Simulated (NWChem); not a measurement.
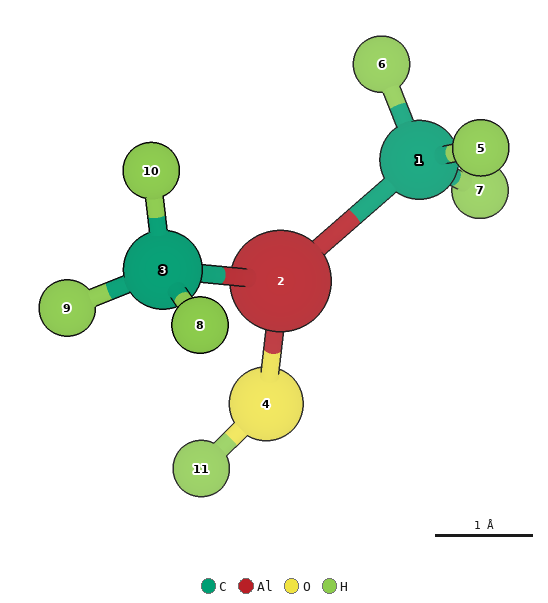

The input geometry (ball-and-stick view, seen at a tilt; atoms are numbered from 1 in the order of the input). Sticks mark near contacts. Bond lengths as drawn: Al–C 1.95 Å, Al–O 1.70 Å, C–H 1.09 to 1.10 Å and H–O 0.96 Å.

# C₂H₇AlO: energy and gradient calculation

System: C₂H₇AlO.
Method: HF/def2-SVP, RHF (NWChem 7.3.0).

The geometry comes from this level: PBE0-D4/def2-TZVP.

Input
```python
from ase import Atoms
from ase.calculators.nwchem import NWChem

mol = Atoms(['C', 'Al', 'C', 'O', 'H', 'H', 'H', 'H', 'H', 'H', 'H'], positions=[
    [-0.015900, 1.513700, -1.055700],
    [-0.229400, -0.242300, -0.246600],
    [0.537500, -0.754200, 1.475800],
    [-1.135900, -1.369900, -1.148400],
    [1.037800, 1.807200, -1.105000],
    [-0.523000, 2.283700, -0.464200],
    [-0.425500, 1.548200, -2.067700],
    [1.530400, -1.197100, 1.337200],
    [-0.068800, -1.495100, 2.004500],
    [0.667000, 0.108000, 2.136200],
    [-1.308600, -2.259500, -0.845500],
])

calc = NWChem(
    label='m1',
    theory='scf',
    memory='2200 mb',
    basis='def2-SVP',
    basispar='spherical bse',
    scf={'nopen': '0', 'rhf': None, 'thresh': '1e-08', 'maxiter': '80', 'print': 'low'},
)
mol.calc = calc

forces = mol.get_forces()
e = mol.get_potential_energy()
print(f"E = {e:.6f} eV")
print("forces (eV/A):")
for s, f in zip(mol.symbols, forces):
    print(f"{s:2s} {f[0]:10.5f} {f[1]:10.5f} {f[2]:10.5f}")
```

File m1.nwi
```
title "m1"

permanent_dir m1

scratch_dir m1

start m1

geometry units angstrom nocenter noautosym noautoz
  C  -1.5900000000000001e-02 1.5137000000000000e+00 -1.0557000000000001e+00
  Al -2.2939999999999999e-01 -2.4229999999999999e-01 -2.4660000000000001e-01
  C  5.3749999999999998e-01 -7.5419999999999998e-01 1.4758000000000000e+00
  O  -1.1358999999999999e+00 -1.3698999999999999e+00 -1.1484000000000001e+00
  H  1.0378000000000001e+00 1.8071999999999999e+00 -1.1050000000000000e+00
  H  -5.2300000000000002e-01 2.2837000000000001e+00 -4.6420000000000000e-01
  H  -4.2549999999999999e-01 1.5482000000000000e+00 -2.0676999999999999e+00
  H  1.5304000000000000e+00 -1.1971000000000001e+00 1.3371999999999999e+00
  H  -6.8800000000000000e-02 -1.4951000000000001e+00 2.0045000000000002e+00
  H  6.6700000000000004e-01 1.0800000000000000e-01 2.1362000000000001e+00
  H  -1.3086000000000000e+00 -2.2595000000000001e+00 -8.4550000000000003e-01
end

memory 2200 mb

basis spherical bse noprint
   * library def2-SVP
end

scf
  nopen 0
  rhf
  thresh 1e-08
  maxiter 80
  print low
end

task scf gradient
```

Run as:
```bash
export ASE_NWCHEM_COMMAND="nwchem PREFIX.nwi > PREFIX.nwo"
python run.py
```

The program's output
```
E = -10788.441646 eV
forces (eV/A):
C     0.05523    0.19237   -0.03317
Al   -0.12490   -0.03666   -0.21381
C     0.06073   -0.04798    0.14475
O    -0.08521   -0.84337    0.43328
H     0.00802    0.02874   -0.02036
H    -0.00561    0.02751   -0.00782
H     0.00139    0.00550   -0.00627
H     0.01805   -0.00962    0.01306
H     0.00627   -0.01255    0.03733
H     0.00381   -0.00447    0.02566
H     0.06232    0.70052   -0.37271
```

Summary

| quantity | value |
| --- | --- |
| outcome | converged |
| total energy | −396.467921 hartree |
| basis functions | 95 |
| largest force | 0.952 eV/Å |
| hardware | 1 thread of AMD EPYC (Zen 5), 16 GiB of memory available, shared host |
| wall time | 10 s |
| peak memory | 0.1 GiB |
